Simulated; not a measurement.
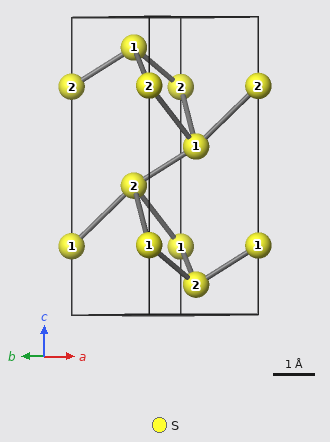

The input geometry (ball-and-stick view of the cell 3 times as large as that of the calculation, set on its symmetry axes, seen at an oblique angle; atoms are numbered from 1 in the order of the input). Near neighbours in the crystal (not all of them lie inside the picture): S has 6 S at 1.88 to 2.20 Å.

**Geometry relaxation, with input and output: S (part 1 of 2)**

- system: S (R-3m, 2 atoms in the cell)
- method: DFT, PBE, PAW with the program's default frozen-core files, scalar-relativistic, no spin polarisation

The structure was built on a prototype by a generator; it need not be a known phase. Its volume is 0.52 times that of the source entry. It belongs to a series of runs on one base structure; here: A7 relaxed under pressure, PAW files. Figures and captions count atoms from 1; the log counts them from 0 in places.

The program's output
```
Engine: dft, x86_64-unknown-linux-gnu
Pseudopotentials: kind: paw
Pseudopotential: S, paw, valence charge 6, recommended cutoff 420 eV (normal), S.paw
Functional definition: PBE
  parameter kappa = 0.804
  parameter beta = 0.06672455060314922
  exchange = pbe_x(kappa = kappa, mu = beta*pi^2/3)
  correlation = pbe_c(beta = beta)
Crystal: 2 atoms, lattice volume = 16.647 Å³
Basis set: ecut = 420 eV, 327 PW (Γ), exchange–correlation on 40×40×40 points (8 copies of the dense FFT grid, shifted against one another)
Bands: 10, of which v1, the nominal top of the filled ones, is band 6 counted from 1 (5 counted from 0)
Symmetry: 12 space group operations
Space group: R-3m (ITA 166), of the structure as read, at distance tolerance 2.6e-5 Å
k-points: 417 of 4096
Non-local potential: S, projectors of the file, l = 0: 2, l = 1: 2, l = 2: 2
PAW form: soft (Blöchl's): semilocal exchange-correlation on the pseudo side does not see the compensation charge
PAW one-centre angular grid: S, 110 points (default); XC on 64 Gauss nodes
Initial density: superposition of atomic densities (neutral atoms: chi_scale 0, normalization atom), corrected by the library's trained network
Initial wavefunctions: pseudopotential atomic-orbital guess
Functional: x = pbe(κ = 0.804, μ = 0.2195149727645171), c = pbe(β = 0.06672455060314922)
SCF iter   1: F=—  HF=-1795.629189 eV  |F-HF|=—  |Δ(HF+E_count)|=         —  Δρ=1.38e-2  dr2=2.19e-2  ethr=1.77e-3  ⟨swp⟩=5.2  Hψ=30606  notcnv=0
preconditioner: auto → none  [metal: Δε(μ)=0.011 eV  Ē_g=16.736 eV  σ=0.080 eV  W_gap=0.04  n_scr=2 (ndim 8)  ℏωp=31.5 eV  f_vac=0.000  D(μ)=0.71/eV (n_scr^D=8)  sad-step TF]
SCF iter   2: F=—  HF=-1795.610259 eV  |F-HF|=—  |Δ(HF+E_count)|=   1.89e-2  Δρ=7.78e-3  dr2=6.81e-3  ethr=1.82e-4  ⟨swp⟩=1.0  Hψ=7506  notcnv=0
SCF iter   3: F=—  HF=-1795.611491 eV  |F-HF|=—  |Δ(HF+E_count)|=   1.23e-3  Δρ=6.24e-4  dr2=5.11e-5  ethr=5.67e-5  ⟨swp⟩=2.7  Hψ=6479  notcnv=0
SCF iter   4: F=—  HF=-1795.611478 eV  |F-HF|=—  |Δ(HF+E_count)|=   1.28e-5  Δρ=1.23e-4  dr2=1.35e-6  ethr=4.26e-7  ⟨swp⟩=2.4  Hψ=6643  notcnv=0
SCF iter   5: F=—  HF=-1795.611478 eV  |F-HF|=—  |Δ(HF+E_count)|=   1.90e-7  Δρ=2.86e-5  dr2=1.10e-7  ethr=1.12e-8  ⟨swp⟩=2.4  Hψ=6694  notcnv=0
SCF iter   6: F=-1795.611478 eV  HF=-1795.611478 eV  |F-HF|=9.63e-10  |Δ(HF+E_count)|=   3.19e-8  Δρ=3.80e-6  dr2=1.59e-9  ethr=8.33e-10  ⟨swp⟩=5.2  Hψ=20485  notcnv=0
SCF 1 converged in 6 iterations: F = -1795.611478 eV  dr2 = 1.59e-9
  greatest PAW one-centre occupation: 0.878 electrons in one spin orbital (limit 2), on the S atom at site 1 (counted from 0), in its partial waves of l = 0
relax step   1: F+E_penalty+E_count = -1795.61147815 eV  Δ(F+E_penalty+E_count) = +0.000e0 eV  max|allowed force component| = 7.563e0 eV/Å  Δτ_max = 0.0000 Å  P = +193.480 GPa  Ω = 16.647 Å³  (6 SCF iters, dr2 threshold 1.00e-7 eV, accepted)
Crystal: 2 atoms, lattice volume = 16.369 Å³
Basis set: ecut = 420 eV, 333 PW (Γ), exchange–correlation on 40×40×40 points (8 copies of the dense FFT grid, shifted against one another)
Initial density: handed on by an earlier stage of this run
Initial wavefunctions: those handed on with the density
iter 1 solved again at ethr=9.73e-5 eV; its pass at ethr=3.10e-3 eV (dr2=1.17e-2 eV) is discarded
SCF iter   1: F=—  HF=-1796.046494 eV  |F-HF|=—  |Δ(HF+E_count)|=         —  Δρ=1.17e-2  dr2=1.18e-2  ethr=9.73e-5  ⟨swp⟩=1.0  Hψ=36381  notcnv=0
preconditioner: auto → none  [metal: Δε(μ)=0.006 eV  Ē_g=16.934 eV  σ=0.080 eV  W_gap=0.02  n_scr=0 (ndim 8)  ℏωp=31.8 eV  f_vac=0.000  D(μ)=0.67/eV (n_scr^D=2)]
SCF iter   2: F=—  HF=-1796.043573 eV  |F-HF|=—  |Δ(HF+E_count)|=   2.92e-3  Δρ=5.31e-3  dr2=1.57e-3  ethr=9.73e-5  ⟨swp⟩=1.8  Hψ=5630  notcnv=0
SCF iter   3: F=—  HF=-1796.043408 eV  |F-HF|=—  |Δ(HF+E_count)|=   1.65e-4  Δρ=1.11e-3  dr2=6.87e-5  ethr=1.31e-5  ⟨swp⟩=1.0  Hψ=4170  notcnv=0
SCF iter   4: F=—  HF=-1796.043414 eV  |F-HF|=—  |Δ(HF+E_count)|=   6.26e-6  Δρ=4.74e-5  dr2=1.03e-7  ethr=1.67e-9  ⟨swp⟩=5.2  Hψ=25137  notcnv=0
SCF iter   5: F=-1796.043414 eV  HF=-1796.043414 eV  |F-HF|=4.60e-9  |Δ(HF+E_count)|=   4.61e-8  Δρ=6.80e-6  dr2=6.70e-9  ethr=8.57e-10  ⟨swp⟩=2.1  Hψ=15026  notcnv=0
SCF 2 converged in 5 iterations: F = -1796.043414 eV  dr2 = 6.70e-9
  greatest PAW one-centre occupation: 0.872 electrons in one spin orbital (limit 2), on the S atom at site 1 (counted from 0), in its partial waves of l = 0
relax step   2: F+E_penalty+E_count = -1796.04341395 eV  Δ(F+E_penalty+E_count) = -4.319e-1 eV  max|allowed force component| = 4.697e0 eV/Å  Δτ_max = 0.0582 Å  P = +189.678 GPa  Ω = 16.369 Å³  energy of the carried Pulay correction = +1.525e-4 eV  (5 SCF iters, dr2 threshold 2.00e-7 eV, accepted)
Crystal: 2 atoms, lattice volume = 15.045 Å³
Basis set: ecut = 420 eV, 295 PW (Γ), exchange–correlation on 40×40×40 points (8 copies of the dense FFT grid, shifted against one another)
iter 1 solved again at ethr=2.67e-4 eV; its pass at ethr=3.10e-3 eV (dr2=3.20e-2 eV) is discarded
SCF iter   1: F=—  HF=-1794.566438 eV  |F-HF|=—  |Δ(HF+E_count)|=         —  Δρ=2.20e-2  dr2=3.28e-2  ethr=2.67e-4  ⟨swp⟩=1.0  Hψ=38111  notcnv=0
preconditioner: auto → none  [metal: Δε(μ)=0.028 eV  Ē_g=17.891 eV  σ=0.080 eV  W_gap=0.09  n_scr=0 (ndim 8)  ℏωp=33.2 eV  f_vac=0.000  D(μ)=0.58/eV (n_scr^D=0)]
SCF iter   2: F=—  HF=-1794.559208 eV  |F-HF|=—  |Δ(HF+E_count)|=   7.23e-3  Δρ=1.00e-2  dr2=5.16e-3  ethr=2.67e-4  ⟨swp⟩=1.3  Hψ=4630  notcnv=0
SCF iter   3: F=—  HF=-1794.558548 eV  |F-HF|=—  |Δ(HF+E_count)|=   6.60e-4  Δρ=1.36e-3  dr2=9.64e-5  ethr=4.30e-5  ⟨swp⟩=1.0  Hψ=4170  notcnv=0
SCF iter   4: F=—  HF=-1794.558557 eV  |F-HF|=—  |Δ(HF+E_count)|=   8.88e-6  Δρ=1.05e-4  dr2=5.33e-7  ethr=8.03e-7  ⟨swp⟩=2.3  Hψ=6583  notcnv=0
SCF iter   5: F=-1794.558557 eV  HF=-1794.558557 eV  |F-HF|=8.81e-9  |Δ(HF+E_count)|=   2.27e-7  Δρ=2.28e-5  dr2=2.41e-8  ethr=1.67e-9  ⟨swp⟩=5.9  Hψ=21650  notcnv=0
SCF 3 converged in 5 iterations: F = -1794.558557 eV  dr2 = 2.41e-8
  greatest PAW one-centre occupation: 0.877 electrons in one spin orbital (limit 2), on the S atom at site 1 (counted from 0), in its partial waves of l = 0
relax step   3: F+E_penalty+E_count = -1794.55855716 eV  Δ(F+E_penalty+E_count) = +1.485e0 eV  max|allowed force component| = 2.574e0 eV/Å  Δτ_max = 0.1069 Å  P = +247.834 GPa  Ω = 15.045 Å³  energy of the carried Pulay correction = +9.170e-4 eV  (5 SCF iters, dr2 threshold 2.00e-7 eV, accepted)
Crystal: 2 atoms, lattice volume = 16.137 Å³
Basis set: ecut = 420 eV, 331 PW (Γ), exchange–correlation on 40×40×40 points (8 copies of the dense FFT grid, shifted against one another)
iter 1 solved again at ethr=9.88e-5 eV; its pass at ethr=3.10e-3 eV (dr2=1.19e-2 eV) is discarded
SCF iter   1: F=—  HF=-1796.121305 eV  |F-HF|=—  |Δ(HF+E_count)|=         —  Δρ=1.23e-2  dr2=1.18e-2  ethr=9.88e-5  ⟨swp⟩=1.0  Hψ=35969  notcnv=0
preconditioner: auto → none  [metal: Δε(μ)=0.015 eV  Ē_g=17.133 eV  σ=0.080 eV  W_gap=0.05  n_scr=0 (ndim 8)  ℏωp=32.0 eV  f_vac=0.000  D(μ)=0.52/eV (n_scr^D=0)]
SCF iter   2: F=—  HF=-1796.119516 eV  |F-HF|=—  |Δ(HF+E_count)|=   1.79e-3  Δρ=5.78e-3  dr2=2.12e-3  ethr=9.80e-5  ⟨swp⟩=1.0  Hψ=4201  notcnv=0
SCF iter   3: F=—  HF=-1796.119425 eV  |F-HF|=—  |Δ(HF+E_count)|=   9.07e-5  Δρ=7.05e-4  dr2=4.15e-5  ethr=1.76e-5  ⟨swp⟩=1.0  Hψ=4170  notcnv=0
SCF iter   4: F=—  HF=-1796.119408 eV  |F-HF|=—  |Δ(HF+E_count)|=   1.75e-5  Δρ=8.96e-5  dr2=4.38e-7  ethr=3.46e-7  ⟨swp⟩=2.6  Hψ=6625  notcnv=0
SCF iter   5: F=-1796.119408 eV  HF=-1796.119408 eV  |F-HF|=3.67e-9  |Δ(HF+E_count)|=   1.74e-7  Δρ=1.68e-5  dr2=1.49e-8  ethr=1.67e-9  ⟨swp⟩=5.3  Hψ=21105  notcnv=0
SCF 4 converged in 5 iterations: F = -1796.119408 eV  dr2 = 1.49e-8
  greatest PAW one-centre occupation: 0.871 electrons in one spin orbital (limit 2), on the S atom at site 1 (counted from 0), in its partial waves of l = 0
relax step   4: F+E_penalty+E_count = -1796.11940790 eV  Δ(F+E_penalty+E_count) = -1.561e0 eV  max|allowed force component| = 2.935e-1 eV/Å  Δτ_max = 0.0370 Å  P = +193.864 GPa  Ω = 16.137 Å³  energy of the carried Pulay correction = +2.822e-4 eV  (5 SCF iters, dr2 threshold 2.00e-7 eV, accepted)
Crystal: 2 atoms, lattice volume = 15.998 Å³
iter 1 solved again at ethr=1.91e-6 eV; its pass at ethr=3.10e-3 eV (dr2=2.29e-4 eV) is discarded
SCF iter   1: F=—  HF=-1795.952228 eV  |F-HF|=—  |Δ(HF+E_count)|=         —  Δρ=2.03e-3  dr2=2.66e-4  ethr=1.91e-6  ⟨swp⟩=2.2  Hψ=33322  notcnv=0
preconditioner: auto → none  [metal: Δε(μ)=0.023 eV  Ē_g=17.234 eV  σ=0.080 eV  W_gap=0.07  n_scr=0 (ndim 8)  ℏωp=32.2 eV  f_vac=0.000  D(μ)=0.50/eV (n_scr^D=0)]
SCF iter   2: F=—  HF=-1795.952196 eV  |F-HF|=—  |Δ(HF+E_count)|=   3.20e-5  Δρ=9.56e-4  dr2=5.35e-5  ethr=1.91e-6  ⟨swp⟩=1.0  Hψ=4172  notcnv=0
SCF iter   3: F=—  HF=-1795.952181 eV  |F-HF|=—  |Δ(HF+E_count)|=   1.53e-5  Δρ=8.34e-5  dr2=7.16e-7  ethr=4.46e-7  ⟨swp⟩=1.0  Hψ=4170  notcnv=0
SCF iter   4: F=-1795.952181 eV  HF=-1795.952181 eV  |F-HF|=1.49e-9  |Δ(HF+E_count)|=   1.81e-7  Δρ=1.56e-5  dr2=1.30e-8  ethr=1.67e-9  ⟨swp⟩=5.5  Hψ=21104  notcnv=0
SCF 5 converged in 4 iterations: F = -1795.952181 eV  dr2 = 1.30e-8
relax step   5: F+E_penalty+E_count = -1795.95218096 eV  Δ(F+E_penalty+E_count) = +1.672e-1 eV  max|allowed force component| = 3.242e-2 eV/Å  Δτ_max = 0.0045 Å  P = +199.234 GPa  Ω = 15.998 Å³  energy of the carried Pulay correction = +3.607e-4 eV  (4 SCF iters, dr2 threshold 2.00e-7 eV, accepted)
Crystal: 2 atoms, lattice volume = 15.982 Å³
iter 1 solved again at ethr=1.71e-8 eV; its pass at ethr=3.10e-3 eV (dr2=2.05e-6 eV) is discarded
SCF iter   1: F=—  HF=-1795.931848 eV  |F-HF|=—  |Δ(HF+E_count)|=         —  Δρ=1.78e-4  dr2=2.18e-6  ethr=1.71e-8  ⟨swp⟩=2.3  Hψ=31195  notcnv=0
preconditioner: auto → none  [metal: Δε(μ)=0.030 eV  Ē_g=17.247 eV  σ=0.080 eV  W_gap=0.09  n_scr=0 (ndim 8)  ℏωp=32.2 eV  f_vac=0.000  D(μ)=0.51/eV (n_scr^D=0)]
SCF iter   2: F=—  HF=-1795.931835 eV  |F-HF|=—  |Δ(HF+E_count)|=   1.26e-5  Δρ=8.37e-5  dr2=4.58e-7  ethr=1.71e-8  ⟨swp⟩=1.0  Hψ=4170  notcnv=0
SCF iter   3: F=-1795.931835 eV  HF=-1795.931835 eV  |F-HF|=5.60e-10  |Δ(HF+E_count)|=   6.48e-8  Δρ=3.93e-6  dr2=1.60e-9  ethr=1.67e-9  ⟨swp⟩=4.4  Hψ=14411  notcnv=0
SCF 6 converged in 3 iterations: F = -1795.931835 eV  dr2 = 1.60e-9
relax step   6: F+E_penalty+E_count = -1795.93183522 eV  Δ(F+E_penalty+E_count) = +2.035e-2 eV  max|allowed force component| = 1.839e-2 eV/Å  Δτ_max = 0.0002 Å  P = +199.874 GPa  Ω = 15.982 Å³  energy of the carried Pulay correction = +3.700e-4 eV  (3 SCF iters, dr2 threshold 2.00e-7 eV, accepted)
Crystal: 2 atoms, lattice volume = 15.978 Å³
iter 1 solved again at ethr=1.10e-8 eV; its pass at ethr=3.10e-3 eV (dr2=1.32e-6 eV) is discarded
SCF iter   1: F=—  HF=-1795.927766 eV  |F-HF|=—  |Δ(HF+E_count)|=         —  Δρ=1.66e-4  dr2=1.71e-6  ethr=1.10e-8  ⟨swp⟩=2.4  Hψ=31833  notcnv=0
preconditioner: auto → none  [metal: Δε(μ)=0.053 eV  Ē_g=17.249 eV  σ=0.080 eV  W_gap=0.16  n_scr=0 (ndim 8)  ℏωp=32.2 eV  f_vac=0.000  D(μ)=0.51/eV (n_scr^D=0)]
SCF iter   2: F=—  HF=-1795.927754 eV  |F-HF|=—  |Δ(HF+E_count)|=   1.25e-5  Δρ=7.71e-5  dr2=3.40e-7  ethr=1.10e-8  ⟨swp⟩=1.0  Hψ=4173  notcnv=0
SCF iter   3: F=-1795.927754 eV  HF=-1795.927754 eV  |F-HF|=1.39e-9  |Δ(HF+E_count)|=   2.28e-8  Δρ=6.04e-6  dr2=3.40e-9  ethr=1.67e-9  ⟨swp⟩=4.7  Hψ=16179  notcnv=0
SCF 7 converged in 3 iterations: F = -1795.927754 eV  dr2 = 3.40e-9
relax step   7: F+E_penalty+E_count = -1795.92775365 eV  Δ(F+E_penalty+E_count) = +4.082e-3 eV  max|allowed force component| = 3.407e-4 eV/Å  Δτ_max = 0.0003 Å  P = +200.001 GPa  Ω = 15.978 Å³  energy of the carried Pulay correction = +3.718e-4 eV  (3 SCF iters, dr2 threshold 2.00e-7 eV, accepted)
Initial wavefunctions: pseudopotential atomic-orbital guess (no wavefunctions were taken with the density)
iter 1 solved again at ethr=1.43e-8 eV; its pass at ethr=3.10e-3 eV (dr2=1.72e-6 eV) is discarded
SCF iter   1: F=—  HF=-1795.927556 eV  |F-HF|=—  |Δ(HF+E_count)|=         —  Δρ=5.41e-5  dr2=3.70e-8  ethr=1.43e-8  ⟨swp⟩=3.1  Hψ=42585  notcnv=0
preconditioner: auto → none  [metal: Δε(μ)=0.054 eV  Ē_g=17.249 eV  σ=0.080 eV  W_gap=0.16  n_scr=0 (ndim 8)  ℏωp=32.2 eV  f_vac=0.000  D(μ)=0.51/eV (n_scr^D=0)]
SCF iter   2: F=—  HF=-1795.927544 eV  |F-HF|=—  |Δ(HF+E_count)|=   1.21e-5  Δρ=2.72e-5  dr2=8.68e-9  ethr=3.08e-10  ⟨swp⟩=2.3  Hψ=6676  notcnv=0
SCF iter   3: F=—  HF=-1795.927544 eV  |F-HF|=—  |Δ(HF+E_count)|=   5.71e-8  Δρ=1.48e-6  dr2=1.10e-10  ethr=7.23e-11  ⟨swp⟩=2.1  Hψ=6695  notcnv=0
SCF iter   4: F=-1795.927544 eV  HF=-1795.927544 eV  |F-HF|=0.00e0  |Δ(HF+E_count)|=  8.98e-11  Δρ=1.61e-7  dr2=1.25e-12  ethr=1.00e-12  ⟨swp⟩=4.4  Hψ=14845  notcnv=0
SCF 8 converged in 4 iterations: F = -1795.927544 eV  dr2 = 1.25e-12
relax step   8: F+E_penalty+E_count = -1795.92754446 eV  Δ(F+E_penalty+E_count) = +2.092e-4 eV  max|allowed force component| = 3.198e-4 eV/Å  Δτ_max = 0.0000 Å  P = +199.989 GPa  Ω = 15.978 Å³  stress off target by 1.39e-2 GPa  SCF on the basis re-selected at this cell (its energy is not comparable with the rows above)  (4 SCF iters)
```

Time and hardware: the run behind this (2 atoms in its input) took 29 s (wall time) on one thread of Intel Xeon Platinum 8488C (Sapphire Rapids), with a peak memory of 0.41 GiB. The command was `dft run input.yaml --threads 1 --pin off --max-ram 3584MiB --backend cpu --events-out ev --progress --plain --runs-dir out`. The host was shared, and the program was a development build.
